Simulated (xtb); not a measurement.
**CH10N2Si2 (SMILES NC[SiH2]N[SiH3]) at 3 levels**

Aim: a comparison of 3 runs (GFN2-xTB, GFN0-xTB, GFN1-xTB) of CH10N2Si2. 

The calculation is run with xtb 6.7.1.

9 further runs of the same task are left out: 9 set aside as unsound or not needed.

### 1 The system as given

The species is CH10N2Si2 (15 atoms), meant as a singlet with charge 0. SMILES: `NC[SiH2]N[SiH3]`. The N4–Si5 distance was set to 2.602 Å, away from the relaxed value. At this shape a bond of the SMILES string is far longer than usual.

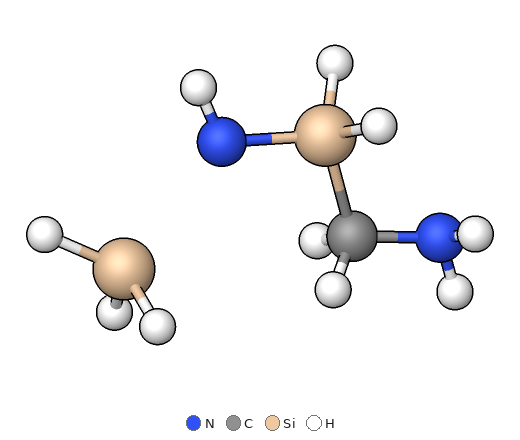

The structure, seen from a chosen angle (nitrogen blue, carbon grey, silicon light orange, hydrogen white).

### 2 Energy and forces at GFN2-xTB (run 1)

Contents of geom.xyz:

```xyz
15

N     -2.13698600     1.37054100     1.84009000
C     -1.33619600     0.61312100     0.88543000
Si    -0.66561600    -0.96995900     1.69391000
N      0.35996400    -1.74502900     0.53003000
Si     1.56430000    -0.82842000    -1.58628000
H     -1.56788600     1.64026100     2.63454000
H     -2.48998600     2.22292100     1.41530000
H     -1.98983600     0.35341100     0.05027000
H     -0.50647600     1.20062100     0.45903000
H     -1.74240600    -1.89626900     2.04917000
H      0.10596400    -0.60930900     2.89738000
H      0.63677400    -2.67411900     0.79869000
H      2.47055000     0.27214000    -1.23758000
H      0.56271000    -0.35203000    -2.54247000
H      2.31933000    -1.95871000    -2.12788000
```

The run is started by

```sh
$ xtb geom.xyz --json --grad --gfn 2 | tee geom.out
```

What it wrote:

```text
* xtb version 6.7.1
[...]
          :  # basis functions                  42          :
[...]
          :  # electrons                        32          :
[...]
          :  Hamiltonian                  GFN2-xTB          :
[...]
          :  net charge                          0          :
          :  unpaired electrons                  0          :
[...]
   *** convergence criteria satisfied after 14 iterations ***
[...]
         ::                     SUMMARY                     ::
         :::::::::::::::::::::::::::::::::::::::::::::::::::::
         :: total energy             -16.465560294009 Eh    ::
         :: gradient norm              0.066686064169 Eh/a0 ::
         :: HOMO-LUMO gap              1.106426985984 eV    ::
         ::.................................................::
         :: SCC energy               -16.635437769985 Eh    ::
         :: -> isotropic ES            0.060882567173 Eh    ::
         :: -> anisotropic ES          0.006556046662 Eh    ::
         :: -> anisotropic XC          0.008610387893 Eh    ::
         :: -> dispersion             -0.009890951611 Eh    ::
         :: repulsion energy           0.169877475976 Eh    ::
         :: add. restraining           0.000000000000 Eh    ::
         :: total charge               0.000000000000 e     ::
         :::::::::::::::::::::::::::::::::::::::::::::::::::::
[...]
        16        2.0000           -0.3313733              -9.0171 (HOMO)
        17                         -0.2907129              -7.9107 (LUMO)
[...]
          | TOTAL ENERGY              -16.465560294009 Eh   |
          | GRADIENT NORM               0.066686064169 Eh/α |
          | HOMO-LUMO GAP               1.106426985984 eV   |
           -------------------------------------------------
[...]
```

Standard error:

```text
normal termination of xtb
```

Wall time 0.033 s (1 thread of Intel Xeon Platinum 8488C (Sapphire Rapids), shared host).

### 3 Energy and forces at GFN0-xTB (run 2)

geom.xyz is that of step 2.

The run is started by

```sh
$ xtb geom.xyz -c 0 --json --grad --gfn 0 --parallel 1 | tee run.log
```

What it wrote:

```text
* xtb version 6.7.1
[...]
          :  # basis functions                  52          :
[...]
          :  # electrons                        32          :
[...]
 Zeroth order Hamiltonian       ...        0 min,  0.000 sec (  9.017%)
[...]
         ::                     SUMMARY                     ::
         :::::::::::::::::::::::::::::::::::::::::::::::::::::
         :: total energy             -17.196395413955 Eh    ::
         :: gradient norm              0.035332144621 Eh/a0 ::
         :: HOMO-LUMO gap              3.179707643295 eV    ::
         ::.................................................::
         :: H0 energy                -17.122329639982 Eh    ::
         :: repulsion energy           0.187092005125 Eh    ::
         :: electrostat energy        -0.244055866756 Eh    ::
         :: -> Gsolv                   0.000000000000 Eh    ::
         ::    -> Gsasa                0.000000000000 Eh    ::
         ::    -> Gshift               0.000000000000 Eh    ::
         :: dispersion energy         -0.004270374923 Eh    ::
         :: short-range corr.         -0.012831537419 Eh    ::
         :: add. restraining           0.000000000000 Eh    ::
         :: total charge              -0.000000000000 e     ::
         :::::::::::::::::::::::::::::::::::::::::::::::::::::
[...]
        16        2.0000           -0.4287172             -11.6660 (HOMO)
        17                         -0.3118651              -8.4863 (LUMO)
[...]
          | TOTAL ENERGY              -17.196395413955 Eh   |
          | GRADIENT NORM               0.035332144621 Eh/α |
          | HOMO-LUMO GAP               3.179707643295 eV   |
           -------------------------------------------------
[...]
```

Standard error:

```text
normal termination of xtb
```

Wall time 0.029 s (1 thread of Intel Xeon Platinum 8488C (Sapphire Rapids), shared host).

### 4 Energy and gradient at GFN1-xTB (run 3)

Contents of xcontrol:

```
$chrg 0
$spin 0
$end
```

Contents of input.xyz:

```xyz
15
CH10N2Si2
N     -2.13698600     1.37054100     1.84009000
C     -1.33619600     0.61312100     0.88543000
Si    -0.66561600    -0.96995900     1.69391000
N      0.35996400    -1.74502900     0.53003000
Si     1.56430000    -0.82842000    -1.58628000
H     -1.56788600     1.64026100     2.63454000
H     -2.48998600     2.22292100     1.41530000
H     -1.98983600     0.35341100     0.05027000
H     -0.50647600     1.20062100     0.45903000
H     -1.74240600    -1.89626900     2.04917000
H      0.10596400    -0.60930900     2.89738000
H      0.63677400    -2.67411900     0.79869000
H      2.47055000     0.27214000    -1.23758000
H      0.56271000    -0.35203000    -2.54247000
H      2.31933000    -1.95871000    -2.12788000
```

The run is started by

```sh
$ xtb input.xyz -I xcontrol --gfn1 --grad | tee input.out
```

What it wrote:

```text
* xtb version 6.7.1
[...]
          :  # basis functions                  52          :
[...]
          :  # electrons                        32          :
[...]
          :  Hamiltonian                  GFN1-xTB          :
[...]
          :  net charge                          0          :
          :  unpaired electrons                  0          :
[...]
   *** convergence criteria satisfied after 11 iterations ***
[...]
         ::                     SUMMARY                     ::
         :::::::::::::::::::::::::::::::::::::::::::::::::::::
         :: total energy             -17.584964194919 Eh    ::
         :: gradient norm              0.080915035691 Eh/a0 ::
         :: HOMO-LUMO gap              1.858854699009 eV    ::
         ::.................................................::
         :: SCC energy               -17.744083169661 Eh    ::
         :: -> electrostatic           0.051657106956 Eh    ::
         :: repulsion energy           0.164769064469 Eh    ::
         :: dispersion energy         -0.005650089727 Eh    ::
         :: halogen bond corr.         0.000000000000 Eh    ::
         :: add. restraining           0.000000000000 Eh    ::
         :: total charge               0.000000000000 e     ::
         :::::::::::::::::::::::::::::::::::::::::::::::::::::
[...]
        16        2.0000           -0.3691730             -10.0457 (HOMO)
        17                         -0.3008614              -8.1869 (LUMO)
[...]
          | TOTAL ENERGY              -17.584964194919 Eh   |
          | GRADIENT NORM               0.080915035691 Eh/α |
          | HOMO-LUMO GAP               1.858854699009 eV   |
           -------------------------------------------------
[...]
```

Standard error:

```text
normal termination of xtb
```

Run time: 0.037 s. Hardware: 1 thread of Intel Xeon Platinum 8488C (Sapphire Rapids), shared host.

### 5 The series

```
run     level  energy (Eh)  dipole moment (D)  HOMO energy (eV)  LUMO energy (eV)  wall time
  1  GFN2-xTB   -16.465560               4.82             -9.02             -7.91    0.033 s
  2  GFN0-xTB   -17.196395               8.45            -11.67             -8.49    0.029 s
  3  GFN1-xTB   -17.584964               4.92            -10.05             -8.19    0.037 s
```

### 6 Summary of results

| quantity | value |
| --- | --- |
| run 3: total energy | -17.58496 Eh |
| run 3: dipole moment | 4.92 D |
| run 3: HOMO energy | -10.05 eV |
| run 3: LUMO energy | -8.19 eV |
| run 3: HOMO–LUMO gap | 1.86 eV |
| run 3: dispersion energy | -14.83 kJ/mol |
| run 3: largest force on an atom | 2.697 eV/Å |

The dipole moment (its size) runs from 4.82 D (GFN2-xTB) to 8.45 D (GFN0-xTB). The HOMO–LUMO gap runs from 1.11 eV (GFN2-xTB) to 3.18 eV (GFN0-xTB). Force-field and semi-empirical energies have zeros of their own, so their totals don't compare. All runs together took 0.099 s, the longest 0.037 s.
